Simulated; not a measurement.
# Dielectric response of BeTe (110) films, part 4 of 4

Wanted: ε of zincblende BeTe (110) by finite fields on slabs, and the band edges against the vacuum where run.

Plane-wave DFT, PBEsol, built-in PAW.

So far, gap on the k-mesh (eV): step 2 (relaxing the film, 10 atoms, units 5) 1.49; step 11 (the relaxed film, single point, 16 atoms, units 8) 1.57; step 12 (atoms held, 16 atoms, units 8, field 0.05 V/Å) 1.54; step 13 (atoms held, 16 atoms, units 8, field -0.05 V/Å) 1.54; step 15 (relaxation, 24 atoms, units 12) 1.54.

## 17. Single point on the relaxed film, 24 atoms, units 12

The next thickness, treated alike, so that differences show the interior and the faces cancel.

input.yaml

```yaml
crystal:
  lattice:
    - [3.98101118, 0.0, 0.0]
    - [0.0, 5.63, 0.0]
    - [0.0, 0.0, 39.8955614794]
  atoms:
    - { symbol: Be, position: [0.5, 0.5643294207, 0.2397851316] }
    - { symbol: Te, position: [0.0, 0.7609849384, 0.223615349] }
    - { symbol: Be, position: [0.0, -0.0100627319, 0.2755042033] }
    - { symbol: Te, position: [0.5, 0.2392959427, 0.2772626599] }
    - { symbol: Be, position: [0.5, 0.4933614761, 0.3269220244] }
    - { symbol: Te, position: [0.0, 0.7436980869, 0.3261751993] }
    - { symbol: Be, position: [0.0, -0.0068580553, 0.3759260436] }
    - { symbol: Te, position: [0.5, 0.2425059007, 0.3762766881] }
    - { symbol: Be, position: [0.5, 0.4937290355, 0.4257630772] }
    - { symbol: Te, position: [0.0, 0.7427887297, 0.4255900767] }
    - { symbol: Be, position: [0.0, -0.0064585333, 0.4751699408] }
    - { symbol: Te, position: [0.5, 0.2426853849, 0.4752742572] }
    - { symbol: Be, position: [0.5, 0.4935414846, 0.5248300579] }
    - { symbol: Te, position: [0.0, 0.7426854021, 0.5247257402] }
    - { symbol: Be, position: [0.0, -0.0062709148, 0.5742369222] }
    - { symbol: Te, position: [0.5, 0.2427887786, 0.5744099213] }
    - { symbol: Be, position: [0.5, 0.4931420172, 0.6240739568] }
    - { symbol: Te, position: [0.0, 0.742505972, 0.6237233111] }
    - { symbol: Be, position: [0.0, -0.0066384384, 0.6730779767] }
    - { symbol: Te, position: [0.5, 0.2436981708, 0.673824801] }
    - { symbol: Be, position: [0.5, 0.48993736, 0.7244957986] }
    - { symbol: Te, position: [0.0, 0.7392960325, 0.7227373408] }
    - { symbol: Be, position: [0.0, 0.0643295115, 0.7602148699] }
    - { symbol: Te, position: [0.5, 0.2609850288, 0.7763846524] }
kpoints:
  mp_grid: { grid: [8, 6, 1] }
hamiltonian:
  xc: pbesol
scf:
  occupations: { method: fixed }
  convergence: { dr2_threshold: 1.0e-09 }
efield:
  axis: 3
  dipole_correction: true
  ramp_position: 0.97
  ramp_width: 0.06
output:
  eigenvalues: true
  dos: { projected: true, e_range: [-7, 7] }
  write_potential: true
  write_density: true
  volumetric_format: npy
checkpoint:
  write: end12.run
  compress: false
  write_wavefunctions: false
```

Started as:

```sh
$ dft run input.yaml --threads 4 --pin off --max-ram 8192MiB --backend cpu --events-out ev --progress --plain --runs-dir out
```

Numbers of over 12 decimals in the logs are rounded to 6 here.

Log:

```text
[...]
Crystal: 24 atoms, lattice volume = 894.183 Å³
Basis set: ecut = 420 eV, 17547 PW (Γ)
Bands: 132, of which v1, the nominal top of the filled ones, is band 108 counted from 1 (107 counted from 0)
Symmetry: 2 space group operations
k-points: 20 of 48 (time reversal used)
[...]
k-point 0: bands = [... 104 lower, 2.0521, 2.1522, 2.1847, 2.2540, 4.2475, 4.4552, 4.7242, 5.0466, ... 20 higher]
  k-point 1: bands = [... 104 lower, 1.9022, 1.9274, 1.9332, 2.0250, 4.3391, 4.5517, 4.8279, 5.1421, ... 20 higher]
  k-point 2: bands = [... 104 lower, 1.4082, 1.4637, 1.6165, 1.6300, 4.5711, 4.7553, 5.0239, 5.2520, ... 20 higher]
  k-point 19: bands = [... 104 lower, 1.0988, 1.0988, 1.3506, 1.3506, 4.8195, 4.8196, 5.6649, 5.6649, ... 20 higher]
[key lines of the parts left out:]
SCF converged after 10 iterations
Free energy (F): -83909.326024 eV
Fermi energy:    2.253968 eV
Dipole field:    D = 0.000001 V/Å  (p = 0.000004 e·Å, saw-weighted, corrected)
Work function:   Φ+ = 5.2421 eV   Φ− = 5.2422 eV
```

The job ended after 2.4 min (4 threads of Intel Xeon Platinum 8259CL at 2.50GHz (Skylake/Cascade Lake), shared host; peak memory 3.9 GiB; 9.3 min of CPU time).

Running mean over 1.991 Å of the planar mean; the ramp of the sawtooth is left out. Electron's electrostatic potential energy less the highest filled level against z:

| z (Å) | electron's electrostatic potential energy less the highest filled level (eV) |
| --- | --- |
| 5.0 | 5.24 |
| 7.5 | 3.84 |
| 10.0 | -1.52 |
| 12.5 | -0.979 |
| 15.0 | -0.983 |
| 17.5 | -0.999 |
| 20.0 | -0.995 |
| 22.5 | -0.997 |
| 25.0 | -0.977 |
| 27.5 | -0.962 |
| 30.0 | -1.38 |
| 32.5 | 4.06 |
| 35.0 | 5.24 |

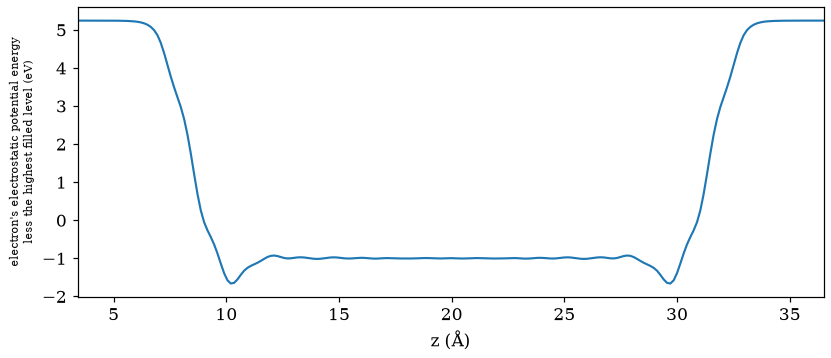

Electron's electrostatic potential energy less the highest filled level, plotted against z.

The gap is 1.54 eV, with the valence edge 5.24 eV and the conduction edge 3.70 eV under the upper vacuum level.

## 18. Single point, 24 atoms, units 12, field 0.05 V/Å

Changes to input.yaml since step 17:

```diff
@@ -36,3 +36,3 @@
   occupations: { method: fixed }
-  convergence: { dr2_threshold: 1.0e-09 }
+  convergence: { dr2_threshold: 1.0e-10 }
 efield:
@@ -42,5 +42,4 @@
   ramp_width: 0.06
+  amplitude: 0.05
 output:
-  eigenvalues: true
-  dos: { projected: true, e_range: [-7, 7] }
   write_potential: true
@@ -48,5 +47 @@
   volumetric_format: npy
-checkpoint:
-  write: end12.run
-  compress: false
-  write_wavefunctions: false
```

Log:

```text
[...]
Crystal: 24 atoms, lattice volume = 894.183 Å³
Basis set: ecut = 420 eV, 17547 PW (Γ)
Bands: 132, of which v1, the nominal top of the filled ones, is band 108 counted from 1 (107 counted from 0)
Symmetry: 2 space group operations
k-points: 20 of 48 (time reversal used)
[...]
k-point 0: bands = [... 104 lower, 2.0510, 2.1572, 2.1804, 2.2661, 4.2405, 4.4579, 4.7249, 5.0457, ... 20 higher]
  k-point 1: bands = [... 104 lower, 1.8938, 1.9327, 1.9512, 2.0310, 4.3319, 4.5545, 4.8288, 5.1415, ... 20 higher]
  k-point 2: bands = [... 104 lower, 1.4065, 1.4651, 1.5764, 1.6746, 4.5610, 4.7600, 5.0248, 5.2486, ... 20 higher]
  k-point 19: bands = [... 104 lower, 1.0766, 1.1298, 1.2936, 1.4095, 4.7529, 4.8856, 5.6545, 5.6710, ... 20 higher]
[key lines of the parts left out:]
SCF converged after 13 iterations
Free energy (F): -83909.329332 eV
Fermi energy:    2.266138 eV
Dipole field:    D = 0.026773 V/Å  (p = 0.132303 e·Å, saw-weighted, corrected)
```

Wall time 2.5 min (4 threads); peak memory 3.9 GiB; 9.6 min of CPU time.

The dipole is 0.132 e·Å, and the gap on the mesh 1.473 eV.

## 19. Atoms held, 24 atoms, units 12, field -0.05 V/Å

Changes to input.yaml since step 18:

```diff
@@ -42,3 +42,3 @@
   ramp_width: 0.06
-  amplitude: 0.05
+  amplitude: -0.05
 output:
```

Log:

```text
[...]
Crystal: 24 atoms, lattice volume = 894.183 Å³
Basis set: ecut = 420 eV, 17547 PW (Γ)
Bands: 132, of which v1, the nominal top of the filled ones, is band 108 counted from 1 (107 counted from 0)
Symmetry: 2 space group operations
k-points: 20 of 48 (time reversal used)
[...]
k-point 0: bands = [... 104 lower, 2.0510, 2.1572, 2.1804, 2.2661, 4.2405, 4.4579, 4.7249, 5.0457, ... 20 higher]
  k-point 1: bands = [... 104 lower, 1.8938, 1.9327, 1.9512, 2.0310, 4.3319, 4.5545, 4.8288, 5.1415, ... 20 higher]
  k-point 2: bands = [... 104 lower, 1.4065, 1.4651, 1.5764, 1.6746, 4.5610, 4.7600, 5.0248, 5.2486, ... 20 higher]
  k-point 19: bands = [... 104 lower, 1.0766, 1.1298, 1.2936, 1.4094, 4.7529, 4.8856, 5.6545, 5.6710, ... 20 higher]
[key lines of the parts left out:]
SCF converged after 13 iterations
Free energy (F): -83909.329332 eV
Fermi energy:    2.266138 eV
Dipole field:    D = -0.026774 V/Å  (p = -0.132307 e·Å, saw-weighted, corrected)
```

The job ended after 2.6 min (4 threads; peak memory 3.9 GiB).

The dipole is -0.132 e·Å, and the gap on the mesh 1.473 eV.

## 20. Response with the atoms held, 24 atoms, units 12

This step: plane-wave DFT, PBEsol, built-in PAW; response to a field along the normal, atoms held.

Local field over the applied field, running mean. From the potentials at -0.05 and 0.05 V/Å; running mean over 1.991 Å, taken twice. Local field over applied field against z:

| z (Å) | local field over applied field |
| --- | --- |
| 5.0 | 0.992 |
| 7.5 | 0.628 |
| 10.0 | 0.126 |
| 12.5 | 0.132 |
| 15.0 | 0.133 |
| 17.5 | 0.133 |
| 20.0 | 0.133 |
| 22.5 | 0.133 |
| 25.0 | 0.133 |
| 27.5 | 0.132 |
| 30.0 | 0.129 |
| 32.5 | 0.659 |
| 35.0 | 0.993 |

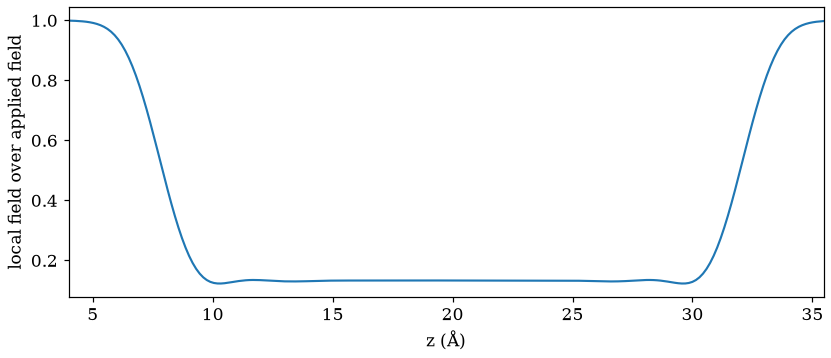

Local field over applied field against z.

The induced dipole is that of a conductor 21.36 Å thick.

## 21. Field on, atoms free, 24 atoms, units 12, field 0.05 V/Å

This step: plane-wave DFT, PBEsol, built-in PAW.

The same pair of relaxations in the field for this thickness.

Changes to input.yaml since step 19:

```diff
@@ -42,3 +42,6 @@
   ramp_width: 0.06
-  amplitude: -0.05
+  amplitude: 0.05
+relax:
+  f_tol: 0.0006
+  max_steps: 70
 output:
```

Log:

```text
[...]
Crystal: 24 atoms, lattice volume = 894.183 Å³
Basis set: ecut = 420 eV, 17547 PW (Γ), exchange–correlation on 54×80×540 points (8 copies of the dense FFT grid, shifted against one another)
Bands: 132, of which v1, the nominal top of the filled ones, is band 108 counted from 1 (107 counted from 0)
Symmetry: 2 space group operations
k-points: 20 of 48 (time reversal used)
[...]
- { symbol: Be, position: [0.5, 0.493319, 0.624085] }
    - { symbol: Te, position: [0.0, 0.742689, 0.623723] }
    - { symbol: Be, position: [0.0, -0.00633728, 0.673099] }
    - { symbol: Te, position: [0.5, 0.243994, 0.673817] }
    - { symbol: Be, position: [0.5, 0.490179, 0.724529] }
    - { symbol: Te, position: [0.0, 0.739604, 0.722732] }
    - { symbol: Be, position: [0.0, 0.064672, 0.760242] }
    - { symbol: Te, position: [0.5, 0.261334, 0.776387] }
[key lines of the parts left out:]
SCF converged after 6 iterations
Free energy (F): -83909.329272 eV
Fermi energy:    2.263694 eV
Dipole field:    D = 0.027279 V/Å  (p = 0.134803 e·Å, saw-weighted, corrected)
```

It took 4.8 min on 4 threads; peak memory 3.1 GiB.

No atom moved by 0.005 Å in the relaxation.

The relaxation took 4 steps and lowered the energy by 6.7e-5 eV; the largest force on the free atoms ends at 3.8e-4 eV/Å.

The dipole is 0.135 e·Å, and the gap on the mesh 1.483 eV.

## 22. Field on, atoms free, 24 atoms, units 12, field -0.05 V/Å

The opposite sign, again from the field-free geometry; the difference of the two cancels what relaxes without a field.

Changes to input.yaml since step 21:

```diff
@@ -42,3 +42,3 @@
   ramp_width: 0.06
-  amplitude: 0.05
+  amplitude: -0.05
 relax:
```

Log:

```text
[...]
Crystal: 24 atoms, lattice volume = 894.183 Å³
Basis set: ecut = 420 eV, 17547 PW (Γ), exchange–correlation on 54×80×540 points (8 copies of the dense FFT grid, shifted against one another)
Bands: 132, of which v1, the nominal top of the filled ones, is band 108 counted from 1 (107 counted from 0)
Symmetry: 2 space group operations
k-points: 20 of 48 (time reversal used)
[...]
- { symbol: Be, position: [0.5, 0.492999, 0.624064] }
    - { symbol: Te, position: [0.0, 0.742365, 0.623745] }
    - { symbol: Be, position: [0.0, -0.00679633, 0.673074] }
    - { symbol: Te, position: [0.5, 0.243524, 0.673847] }
    - { symbol: Be, position: [0.5, 0.489636, 0.724499] }
    - { symbol: Te, position: [0.0, 0.738987, 0.722752] }
    - { symbol: Be, position: [0.0, 0.063923, 0.760216] }
    - { symbol: Te, position: [0.5, 0.260526, 0.776416] }
[key lines of the parts left out:]
SCF converged after 6 iterations
Free energy (F): -83909.329272 eV
Fermi energy:    2.263694 eV
Dipole field:    D = -0.027279 V/Å  (p = -0.134800 e·Å, saw-weighted, corrected)
```

Run time: 5.1 min. Hardware: 4 threads; peak memory 3.1 GiB.

No atom moved by 0.005 Å in the relaxation.

The relaxation took 4 steps and lowered the energy by 6.7e-5 eV; the largest force on the free atoms ends at 3.8e-4 eV/Å.

The dipole is -0.135 e·Å, and the gap on the mesh 1.483 eV.

## 23. Response with the atoms relaxed, 24 atoms, units 12

This step: plane-wave DFT, PBEsol, built-in PAW; response to a field along the normal, atoms relaxed.

Numbers from this step:

| Property | Result |
| --- | --- |
| equivalent conductor thickness p/(ε₀AE) | 21.77 Å |
| inner field over outer field | 0.1165 |
| local ε in the middle | 8.580 |

Local field over the applied field, running mean. From the potentials at -0.05 and 0.05 V/Å; running mean over 1.991 Å, taken twice. Local field over applied field against z:

| z (Å) | local field over applied field |
| --- | --- |
| 5.0 | 0.991 |
| 7.5 | 0.628 |
| 10.0 | 0.0904 |
| 12.5 | 0.123 |
| 15.0 | 0.117 |
| 17.5 | 0.117 |
| 20.0 | 0.116 |
| 22.5 | 0.117 |
| 25.0 | 0.117 |
| 27.5 | 0.124 |
| 30.0 | 0.0953 |
| 32.5 | 0.659 |
| 35.0 | 0.993 |

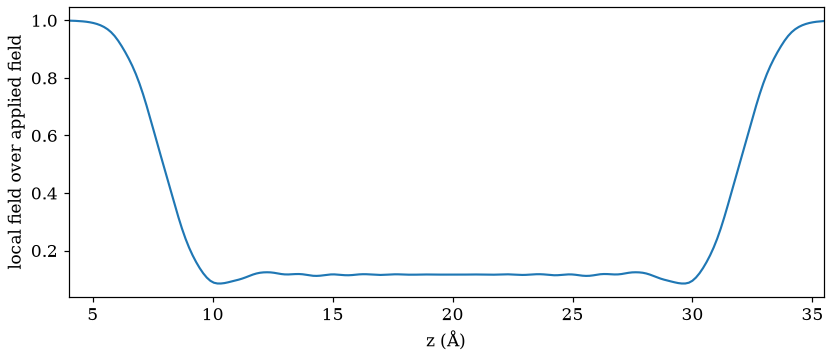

Local field over applied field against z.

The induced dipole is that of a conductor 21.77 Å thick.

## 24. Electronic ε from the series

This step: plane-wave DFT, PBEsol, built-in PAW; permittivity from the thickness series, atoms held.

Each added layer adds t(1 − 1/ε) to the dipole term, so the slope against thickness gives ε without a choice of where the film ends.

This step gave:

- slope: 0.8670
- intercept of the fit: 2.244 Å
- ε of the interior: 7.518

Table of equivalent conductor thickness by distance between the outer atoms:

| distance between the outer atoms (Å) | equivalent conductor thickness (Å) |
| --- | --- |
| 8.21 | 9.36 |
| 14.15 | 14.5 |
| 22.05 | 21.4 |

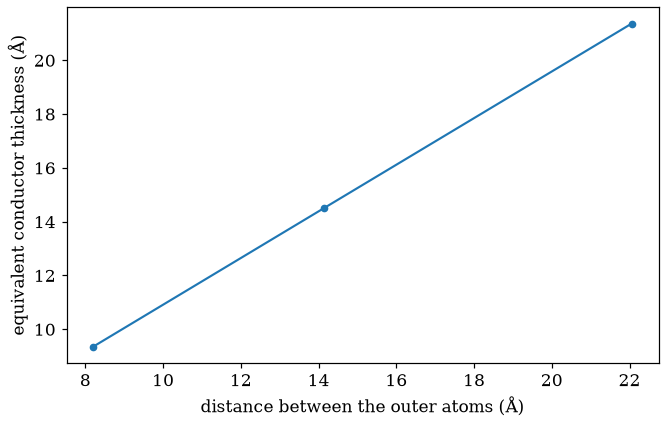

Equivalent conductor thickness, plotted against distance between the outer atoms.

By hand, from the thinnest and the thickest film: slope = (21.363 − 9.359) / (22.053 − 8.208) = 0.867, so ε = 1/(1 − 0.867) = 7.52.

## 25. Static ε from the series

This step: plane-wave DFT, PBEsol, built-in PAW; permittivity from the thickness series, atoms relaxed.

The same fit for the relaxed films. The nearer its slope lies to 1, the more ε hangs on small errors.

This step gave:

```
slope                : 0.8833
intercept of the fit : 2.286 Å
ε of the interior    : 8.569
```

Table of equivalent conductor thickness by distance between the outer atoms:

| distance between the outer atoms (Å) | equivalent conductor thickness (Å) |
| --- | --- |
| 8.21 | 9.54 |
| 22.05 | 21.8 |

By hand, from the thinnest and the thickest film: slope = (21.766 − 9.535) / (22.054 − 8.207) = 0.883, so ε = 1/(1 − 0.883) = 8.57. One nm of such a film has the capacitance of 3.9/8.57 = 0.46 nm of SiO₂ (its equivalent oxide thickness).

## 26. Varying the input: efield.amplitude = -0.2

This step: plane-wave DFT, PBEsol, built-in PAW.

System of this step: BeTe (110), 5 units. The cell holds 10 atoms: 5 Be and 5 Te. Cell: a = 3.981 Å, b = 5.630 Å, c = 25.962 Å, α = 90.0°, β = 90.0°, γ = 90.0°. It derives from BeTe (zincblende BeTe). Vacuum lies along c.

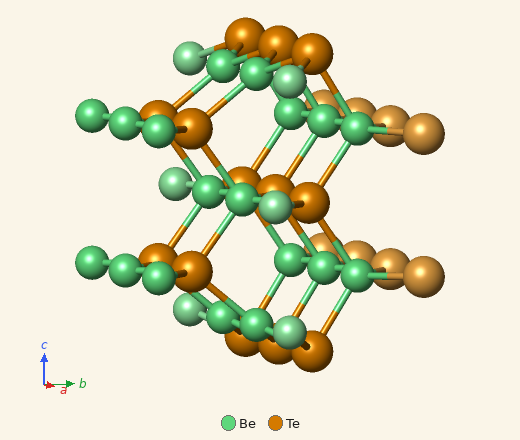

The cell of this step (beryllium green, tellurium orange). 2×1×1 cells are drawn. Some periodic images of atoms are drawn too.

A run with a changed input: it repeats the earlier run at 0.05 V/Å, 5 units with efield.amplitude from 0.05 to -0.2.

input.yaml, the sections that differ from step 22:

```yaml
crystal:
  lattice:
    - [3.98101118, 0.0, 0.0]
    - [0.0, 5.63, 0.0]
    - [0.0, 0.0, 25.9620223562]
  atoms:
    - { symbol: Be, position: [0.5, 0.5550231229, 0.3665969357] }
    - { symbol: Te, position: [0.0, 0.7518500567, 0.3419321453] }
    - { symbol: Be, position: [0.0, -0.0203121145, 0.4218508817] }
    - { symbol: Te, position: [0.5, 0.2294001326, 0.4239715536] }
    - { symbol: Be, position: [0.5, 0.4832338804, 0.4999999991] }
    - { symbol: Te, position: [0.0, 0.7348438399, 0.5000000007] }
    - { symbol: Be, position: [0.0, -0.0203121371, 0.5781491139] }
    - { symbol: Te, position: [0.5, 0.2294001151, 0.5760284509] }
    - { symbol: Be, position: [0.5, 0.5550230814, 0.6334030645] }
    - { symbol: Te, position: [0.0, 0.7518500227, 0.6580678546] }
efield:
  axis: 3
  dipole_correction: true
  ramp_position: 0.97
  ramp_width: 0.06
  amplitude: -0.2
# kpoints, hamiltonian, scf, output: as in step 22
# relax: removed
```

Log:

```text
[...]
Crystal: 10 atoms, lattice volume = 581.889 Å³
Basis set: ecut = 420 eV, 11417 PW (Γ)
Bands: 55, of which v1, the nominal top of the filled ones, is band 45 counted from 1 (44 counted from 0)
Symmetry: 2 space group operations
k-points: 20 of 48 (time reversal used)
[...]
SCF iter  13: F=-34961.388923 eV  HF=-34961.388923 eV  |F-HF|=2.18e-11  |Δ(HF+E_count)|=  3.42e-10  Δρ=6.13e-8  dr2=1.71e-11  ethr=1.00e-12  p=-0.232 e·Å  D=-7.21e-2 V/Å  ΔV_dip=1.87 eV  dr2_dipole=2.16e-14  V_vac-E_F(+/−)=3.82/6.72 eV  ⟨swp⟩=20.1  Hψ=5510  notcnv=0
SCF 1 converged in 13 iterations: F = -34961.388923 eV  dr2 = 1.71e-11
[...]
SCF converged after 13 iterations
[...]
Free energy (F): -34961.388923 eV
[...]
Internal energy: -34961.388923 eV  (E = F + TS)
E sigma→0 (E₀):  -34961.388923 eV
Fermi energy:    -0.527736 eV
Dipole field:    D = -0.072112 V/Å  (p = -0.231892 e·Å, saw-weighted, corrected)
Work function:   not extracted (applied field tilts the vacuum); planar V_es + V_field profile in the machine report
[...]
--- Band table (eV; the first three rows and the last of 20) ---
  k-point 0: bands = [... 41 lower, -1.1431, -0.9306, -0.8777, -0.5277, 1.6532, 2.3871, 2.5029, 3.0702, ... 6 higher]
  k-point 1: bands = [... 41 lower, -1.1626, -1.0519, -0.9428, -0.7954, 1.7354, 2.4642, 2.5871, 2.9521, ... 6 higher]
  k-point 2: bands = [... 41 lower, -1.4138, -1.3865, -1.3074, -0.9523, 1.8993, 2.4845, 2.6525, 2.9959, ... 6 higher]
  k-point 19: bands = [... 41 lower, -2.2327, -1.9965, -1.3852, -1.2603, 1.8785, 2.5214, 3.3363, 3.3576, ... 6 higher]
```

Wall time 32 s (4 threads); peak memory 1.4 GiB; 2 min of CPU time.

This step gave:

| Item | Value |
| --- | --- |
| gap on the k-mesh | 1.469 eV |
| dipole along the normal | -0.2319 e·Å |

| quantity | this run | earlier run | difference |
| --- | --- | --- | --- |
| dipole along the normal (e·Å) | -0.2319 | 0.05796 | -0.29 |
| gap on the k-mesh (eV) | 1.469 | 1.487 | -0.018 |

The applied field differs between the two, so the dipoles differ in any case.

Besides the dipole, what moves beyond 0.01 in its unit (for the dipole 0.5 % and 5e-5 e·Å): gap on the k-mesh (-0.0179 eV).

## 27. The same run with other settings

Another changed input: it repeats the earlier run at 0.05 V/Å, 5 units with scf.algorithm to density_mixing and total_charge to 1.

Changes to input.yaml since step 26:

```diff
@@ -23,2 +23,3 @@
   convergence: { dr2_threshold: 1.0e-10 }
+  algorithm: density_mixing
 efield:
@@ -28,3 +29,3 @@
   ramp_width: 0.06
-  amplitude: -0.2
+  amplitude: 0.05
 output:
@@ -33 +34,2 @@
   volumetric_format: npy
+total_charge: 1
```

Log:

```text
Error: efield: with total_charge ≠ 0 without external_charges — the saw-weighted dipole of a charged cell depends on the ramp position (the isolated-slab reference a dipole correction restores does not exist for a charged slab), so the field energy is ill-defined under the jellium convention; neutralise the cell or drop the efield: block, which crystal.periodic lets a charged slab do
```

It took 0.04 s on 4 threads; peak memory 0.04 GiB.

The input was rejected at the start.

The program's message: “Error: efield: with total_charge ≠ 0 without external_charges — the saw-weighted dipole of a charged cell depends on the ramp position (the isolated-slab reference a dipole correction restores does no …”

## 28. What came out

* electronic ε from the thickness series: 7.52
* static ε from the thickness series: 8.57
* local electronic ε, middle of 12 units: 7.51

**Reading.** The films give an electronic ε of 7.52 and a static ε of 8.57. The slope of the series and the field inside the thickest film give 7.52 and 7.51, in agreement. Ions raise ε from 7.52 to 8.57. The static value rests on two thicknesses alone. The in-plane lattice constants are held at typed bulk values. Semilocal functionals tend to overestimate the electronic ε a little.

[Logs are printed without paths, hosts, clocks, repeated set-up lines and the standing remarks that a program may print on its own settings, such as how far it seeks lower states.]

[Hosts, paths, dates, database ids (printed as entryN), source tags and the programs' standing remarks are cut or masked in the printed files.]

[Maps of the electrostatic potential energy from the program leave out the sawtooth potential of an applied field or a dipole correction, so their vacuum need not be flat; planar profiles and work functions include it.]
